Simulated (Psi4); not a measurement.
# ZnHBr (SMILES [ZnH][Br]) at M06-L/def2-TZVP

Aim: the energy change on altering one bond length of ZnHBr at M06-L/def2-TZVP, from 2 runs. 

Program for the calculation: Psi4 1.11.

10 further runs of the same task are left out: 7 that didn't finish, 3 set aside as unsound or not needed.

### 1 Starting point

ZnHBr: 3 atoms, total charge 0, spin state singlet. SMILES: `[ZnH][Br]`. The coordinates come from a PBE0-D4/def2-TZVP relaxation.

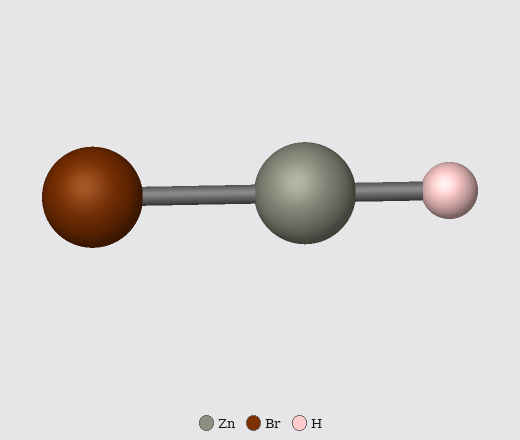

Viewed from a chosen angle; zinc grey, bromine brown, hydrogen pink.

### 2 Energy and gradient at M06-L/def2-TZVP

brhzn.in reads:

```
memory 1600 mb

molecule {
  0 1
  Zn    -0.36622892    -0.21032652    -0.22336563
  Br     3.00353070     1.37931110     1.79240523
  H     -2.65789979    -1.29124986    -1.59398399
  units bohr
  symmetry c1
  no_reorient
  no_com
}

set globals {
  basis                def2-TZVP
  puream               true
  e_convergence        1e-09
  d_convergence        1e-08
  scf_type             pk
  dft_radial_points    99
  dft_spherical_points 590
}

energy_value = gradient('m06-l')
print_variables()
```

Started as:

```sh
$ psi4 -n 1 brhzn.in brhzn.out
```

brhzn.out:

```text
[...]
  Running in c1 symmetry.
[...]
  Nuclear repulsion =  263.194241021003791
[...]
  Multiplicity = 1
[...]
  Nalpha       = 33
  Nbeta        = 33
[...]
    Number of basis functions: 102
[...]
   @RKS iter   1: -4350.94470275806725   -1.06777e+00   4.43067e-02 DIIS/ADIIS
[...]
   @RKS iter  13: -4354.04900457296299   -9.09495e-13   9.45317e-09 DIIS
[...]
    Orbital Energies [Eh]
    ---------------------
    Doubly Occupied:
       1A   -482.094382     2A   -346.674196     3A    -62.352514
       4A    -56.057605     5A    -56.055897     6A    -56.055897
       7A    -42.149991     8A    -37.035689     9A    -37.035689
      10A    -37.032964    11A     -8.676894    12A     -6.446095
      13A     -6.440312    14A     -6.440312    15A     -4.863611
      16A     -3.211253    17A     -3.211253    18A     -3.206323
      19A     -2.517832    20A     -2.516296    21A     -2.516296
      22A     -2.512080    23A     -2.512079    24A     -0.712873
      25A     -0.476865    26A     -0.462183    27A     -0.462183
      28A     -0.461652    29A     -0.461652    30A     -0.340306
      31A     -0.296441    32A     -0.265739    33A     -0.265739
[...]
  @RKS Final Energy: -4354.04900457296299
   => Energetics <=
    Nuclear Repulsion Energy =            263.1942410210037906
    One-Electron Energy =               -6591.5906801044920940
    Two-Electron Energy =                2137.1339802823786158
    DFT Exchange-Correlation Energy =    -162.7865457718532980
    Empirical Dispersion Energy =           0.0000000000000000
    VV10 Nonlocal Energy =                  0.0000000000000000
    Total Energy =                      -4354.0490045729629855
[...]
 Multipole Moments:
 ------------------------------------------------------------------------------------
     Multipole            Electronic (a.u.)      Nuclear  (a.u.)        Total (a.u.)
 ------------------------------------------------------------------------------------
 L = 1.  Multiply by 2.5417464519 to convert [e a0] to [Debye]
 Dipole X            :        -91.9503830           91.4788071           -0.4715759
 Dipole Y            :        -40.8973353           40.6748430           -0.2224923
 Dipole Z            :        -54.7213815           54.4392302           -0.2821514
 Magnitude           :                                                    0.5928710
[...]
  -Total Gradient:
     Atom            X                  Y                   Z
    ------   -----------------  -----------------  -----------------
       1        0.001087130417     0.000511148582     0.000647361810
       2       -0.000066696722    -0.000030808388    -0.000038752994
       3       -0.001188628621    -0.000559684952    -0.000709223686
[...]
```

Wall time 18 s (1 thread of Intel Xeon 6975P-C (Granite Rapids), shared host); peak memory 0.75 GiB.

### 3 The distorted shape: a single-point energy at M06-L/def2-TZVP

calc.dat reads:

```
memory 1.6 GB

molecule geom {
  0 1
  Zn     0.412515     0.174683     0.244429
  Br     2.195715     1.015883     1.311129
  H     -1.406500    -0.683300    -0.843500
  units angstrom
  symmetry c1
  no_reorient
  no_com
}

set puream true
set e_convergence 1e-09
set d_convergence 1e-08
set scf_type pk
set dft_radial_points 99
set dft_spherical_points 590

e, wfn = energy("m06-l/def2-TZVP", return_wfn=True)
oeprop(wfn, "WIBERG_LOWDIN_INDICES", "MAYER_INDICES", "LOWDIN_CHARGES")
print_variables()
```

Started as:

```sh
$ psi4 calc.dat calc.out -n 1
```

calc.out:

```text
[...]
  Running in c1 symmetry.
[...]
  Nuclear repulsion =  258.895332281870196
[...]
  Multiplicity = 1
[...]
  Nalpha       = 33
  Nbeta        = 33
[...]
    Number of basis functions: 102
[...]
   @RKS iter   1: -4350.61841364362681   -9.22220e-01   4.47529e-02 ADIIS/DIIS
[...]
   @RKS iter  14: -4353.98715558639378   -5.45697e-12   6.04304e-09 DIIS
[...]
    Orbital Energies [Eh]
    ---------------------
    Doubly Occupied:
       1A   -482.109693     2A   -346.689261     3A    -62.367698
       4A    -56.073080     5A    -56.070964     6A    -56.070964
       7A    -42.160876     8A    -37.046963     9A    -37.046963
      10A    -37.044074    11A     -8.691902    12A     -6.462043
      13A     -6.454853    14A     -6.454853    15A     -4.875800
      16A     -3.223862    17A     -3.223862    18A     -3.218258
      19A     -2.533518    20A     -2.531659    21A     -2.531659
      22A     -2.526411    23A     -2.526409    24A     -0.725908
      25A     -0.475426    26A     -0.475426    27A     -0.475340
      28A     -0.473602    29A     -0.473602    30A     -0.345573
      31A     -0.277781    32A     -0.277781    33A     -0.256550
[...]
  @RKS Final Energy: -4353.98715558639378
   => Energetics <=
    Nuclear Repulsion Energy =            258.8953322818701963
    One-Electron Energy =               -6582.1881033772560841
    Two-Electron Energy =                2132.0037850455651096
    DFT Exchange-Correlation Energy =    -162.6981695365720952
    Empirical Dispersion Energy =           0.0000000000000000
    VV10 Nonlocal Energy =                  0.0000000000000000
    Total Energy =                      -4353.9871555863937829
[...]
 Multipole Moments:
 ------------------------------------------------------------------------------------
     Multipole            Electronic (a.u.)      Nuclear  (a.u.)        Total (a.u.)
 ------------------------------------------------------------------------------------
 L = 1.  Multiply by 2.5417464519 to convert [e a0] to [Debye]
 Dipole X            :       -165.9760462          165.9538114           -0.0222349
 Dipole Y            :        -75.8133040           75.8027636           -0.0105404
 Dipole Z            :        -98.9951376           98.9817474           -0.0133902
 Magnitude           :                                                    0.0280140
[...]
```

Wall time 11 s (1 thread of Intel Xeon 6975P-C (Granite Rapids), shared host); peak memory 0.72 GiB.

### 4 Outcome

At M06-L/def2-TZVP:

```
                                                          quantity           value
                                         first shape: total energy  -4354.04900 Eh
                                        first shape: dipole moment          1.51 D
                                          first shape: HOMO energy        -7.23 eV
                                          first shape: LUMO energy        -0.89 eV
                                        first shape: HOMO–LUMO gap         6.34 eV
                             first shape: largest force on an atom      0.077 eV/Å
                                     distorted shape: total energy  -4353.98716 Eh
                                    distorted shape: dipole moment          0.07 D
                                      distorted shape: HOMO energy        -6.98 eV
                                      distorted shape: LUMO energy        -3.11 eV
                                    distorted shape: HOMO–LUMO gap         3.87 eV
energy change with the Zn1–H3 bond stretched from 1.524 to 2.287 Å        1.683 eV
```

**Reading.** One bond (distorted shape) is far stretched, which a spin-restricted single reference describes badly; a broken-symmetry solution may lie lower. With the Zn1–H3 bond stretched from 1.524 to 2.287 Å the energy rises by 1.68 eV (39 kcal/mol). The first shape isn't relaxed at this level, so the change isn't measured from a minimum. A restricted reference can't describe the breaking bond well at this length.
